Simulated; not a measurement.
# Simulated STM of 1T-ZrSSe, 2 layers, AB, part 3 of 3

Wanted: filled- and empty-state images of 1T-ZrSSe, 2 layers, AB.

Plane-wave DFT, r2SCAN-D4, built-in PAW (the session's first sound run).

So far. Step 2 (Relaxation): The gap is 0.96 eV. Step 3 (Images and spectra): Over the biases and setpoints the corrugation runs from 0.084 to 0.62 Å.

### Step 5. The same run with other settings

Level of this step: plane-wave DFT, r2SCAN-D4, built-in PAW; Tersoff-Hamann images.

Another changed input: it repeats the earlier run that gave the images with scf.eigensolver.kind to davidson and basis.precision to f64; its output block differs too.

input.yaml

```yaml
crystal:
  lattice:
    - [3.74, 0.0, 0.0]
    - [-1.87, 3.2389350102, 0.0]
    - [0.0, 0.0, 26.6545155593]
  atoms:
    - { symbol: Se, position: [0.6666666667, 0.3333333333, 0.3263378316] }
    - { symbol: Zr, position: [0.0, 0.0, 0.3869682512] }
    - { symbol: S, position: [0.3333333333, 0.6666666667, 0.4387802074] }
    - { symbol: Se, position: [0.0, 0.0, 0.5613566074] }
    - { symbol: Zr, position: [0.3333333333, 0.6666666667, 0.6220067587] }
    - { symbol: S, position: [0.6666666667, 0.3333333333, 0.6738209552] }
kpoints:
  mp_grid: { grid: [18, 18, 1] }
hamiltonian:
  xc: r2scan
  dispersion: d4
scf:
  occupations: { method: fermi_dirac, width: 0.05 }
  convergence: { dr2_threshold: 1.0e-09 }
  n_extra_bands: 13
  eigensolver: { kind: davidson }
efield:
  axis: 3
  dipole_correction: true
  ramp_position: 0.97
  ramp_width: 0.06
output:
  band_densities: [{ e_range: [-2.0, 0] }, { e_range: [0, 2.0] }]
  write_potential: true
  write_density: true
  volumetric_format: npy
basis:
  precision: f64
```

Run with:

```sh
> dft run input.yaml --threads 4 --pin off --max-ram 6144MiB --backend cpu --events-out ev --progress --plain --runs-dir out
```

Numbers of over 12 decimals in the logs are rounded to 6 here.

What it wrote:

```text
[...]
Crystal: 6 atoms, lattice volume = 322.883 Å³
Basis set: ecut = 500 eV, 8149 PW (Γ), exchange–correlation on 120×120×800 points (64 copies of the dense FFT grid, shifted against one another)
Bands: 47, of which v1, the nominal top of the filled ones, is band 34 counted from 1 (33 counted from 0)
Symmetry: 6 space group operations
[...]
k-points: 37 of 324 (time reversal used)
[...]
SCF iter   1: F=—  HF=-21168.473292 eV  |F-HF|=—  |Δ(HF+E_count)|=         —  Δρ=6.00e-3  dr2=3.60e-1  dr2_τ=5.56e-2  ethr=1.77e-3  p=-0.004 e·Å  D=-2.02e-3 V/Å  ΔV_dip=0.05 eV  dr2_dipole=2.76e-2  V_vac-E_F(+/−)=5.55/5.50 eV  ⟨swp⟩=14.4  Hψ=7886  notcnv=0
[...]
SCF iter  15: F=-21168.481104 eV  HF=-21168.481104 eV  |F-HF|=6.55e-11  |Δ(HF+E_count)|=  3.67e-10  Δρ=3.03e-8  dr2=1.52e-11  dr2_τ=1.33e-13  ethr=1.03e-12 (applied; sched 1.00e-12)  p=0.012 e·Å  D=6.95e-3 V/Å  ΔV_dip=-0.19 eV  dr2_dipole=3.01e-12  V_vac-E_F(+/−)=5.64/5.83 eV  ⟨swp⟩=3.3  Hψ=3256  notcnv=0
SCF 1 converged in 15 iterations: F = -21168.481104 eV  dr2 = 1.52e-11
[...]
SCF converged after 15 iterations
[...]
Free energy (F): -21168.481104 eV
[...]
Internal energy: -21168.481101 eV  (E = F + TS)
E sigma→0 (E₀):  -21168.481103 eV
Entropy (-TS):   -0.000003 eV (-0.001 meV/atom)
Fermi energy:    0.542755 eV
Dipole field:    D = 0.006944 V/Å  (p = 0.012390 e·Å, saw-weighted, corrected)
Work function:   Φ+ = 5.6402 eV   Φ− = 5.8253 eV
[...]
--- Band table (eV; the first three rows and the last of 37) ---
  k-point 0: bands = [... 30 lower, -0.0147, -0.0147, 0.1031, 0.1031, 1.5972, 1.5972, 1.6981, 1.6981, ... 9 higher]
  k-point 1: bands = [... 30 lower, -0.2539, -0.1277, -0.1208, -0.0021, 1.6492, 1.7216, 1.7516, 1.8240, ... 9 higher]
  k-point 2: bands = [... 30 lower, -0.7394, -0.3685, -0.3575, -0.2373, 1.6790, 1.7886, 2.0101, 2.1148, ... 9 higher]
  k-point 36: bands = [... 30 lower, -2.0982, -1.8752, -1.7323, -1.6704, 2.3405, 2.4238, 2.9103, 2.9845, ... 9 higher]
--- Band densities, each state counted as filled ---
  window                                       electrons  max residual (eV)  cut levels
  e_range: [-2, 0]                              6.240741             7.7e-6           0
  e_range: [0, 2]                               5.055556             4.6e-4           0
```

It took 3.5 min on 4 threads of Arm Neoverse N1, shared host; peak memory 1.6 GiB; 8.3 min of CPU time.

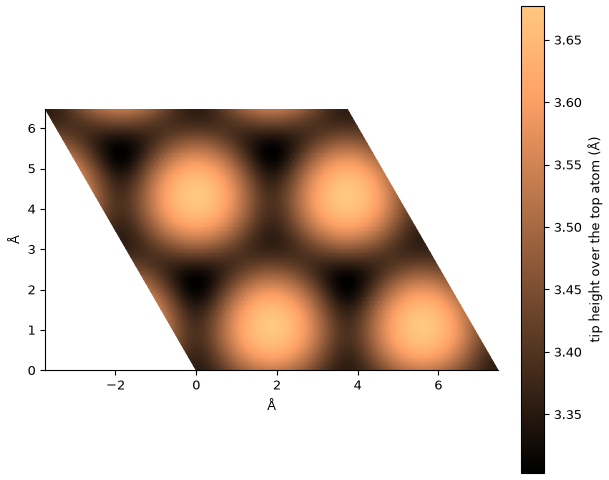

Tip height over the top atom over a1 and a2. Constant current at the density 1.088e-05 e/Å^3, sample bias -2 V. The cell is repeated, with its origin at the lower left corner.

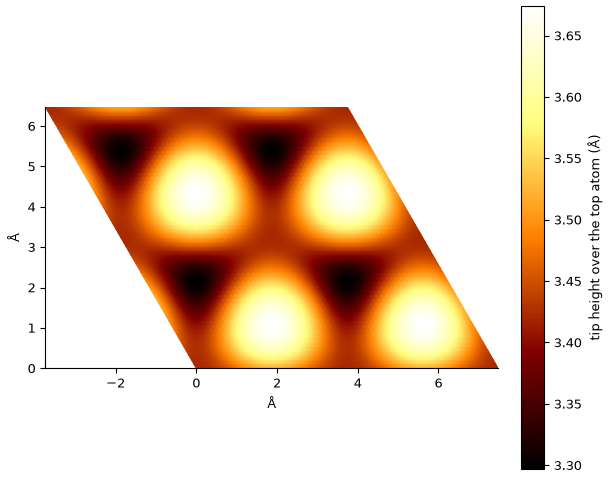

Tip height over the top atom over a1 and a2. Constant current at the density 1.537e-05 e/Å^3, sample bias +2 V. The cell is repeated, with its origin at the lower left corner.

```csv
quantity,this run,earlier run,difference
dipole along the normal (e·Å),0.01239,0.01239,-3.5e-6
decay constant at -2 V (Å⁻¹),1.427,1.427,1.5e-7
"corrugation at -2 V, setpoint from 3.5 Å (Å)",0.3764,0.3764,5.7e-7
decay constant at +2 V (Å⁻¹),1.224,1.224,-1.4e-5
"corrugation at +2 V, setpoint from 3.5 Å (Å)",0.3787,0.3787,5.8e-6
```

Nothing in the table moves by 0.01 in its unit (for the dipole 0.5 % and 5e-5 e·Å).

### Step 6. Outcome

| Item | Value |
| --- | --- |
| filled states, sample bias -0.8 V, setpoint the mean density at 3.5 Å | corrugation 0.084 Å, highest 0.9 Å off the nearest upper atom (S) |
| filled states, sample bias -2 V, setpoint the mean density at 3.5 Å | corrugation 0.38 Å, highest over S |
| filled states, sample bias -3 V, setpoint the mean density at 3.5 Å | corrugation 0.42 Å, highest over S |
| empty states, sample bias +0.8 V, setpoint the mean density at 3.5 Å | corrugation 0.62 Å, highest over S |
| empty states, sample bias +2 V, setpoint the mean density at 3.5 Å | corrugation 0.38 Å, highest over S |
| empty states, sample bias +3 V, setpoint the mean density at 3.5 Å | corrugation 0.33 Å, highest over S |

What this shows: The bright spots lie over a point to the side of S or, by bias and height, over S in the filled states and over S in the empty states, with corrugations from 0.084 to 0.62 Å. Between 3 and 5 Å the density falls as exp(−2κz) with κ from 1.06 to 1.50 Å⁻¹, so the current drops by a factor of 8.4 to 20 per ångström. Biases count from the Fermi level of the run, which lies in the gap, so windows that don't reach a band edge give no image. The Tersoff-Hamann model takes an s-wave tip and leaves out forces between tip and sample. The in-plane cell was held at the value typed in, not relaxed. Spin-orbit coupling is left out.

[Logs are printed without paths, hosts, clocks, repeated set-up lines and the standing remarks that a program may print on its own settings, such as how far it seeks lower states.]

[Hosts, paths, dates, database ids (printed as entryN), source tags and the programs' standing remarks are cut or masked in the printed files.]
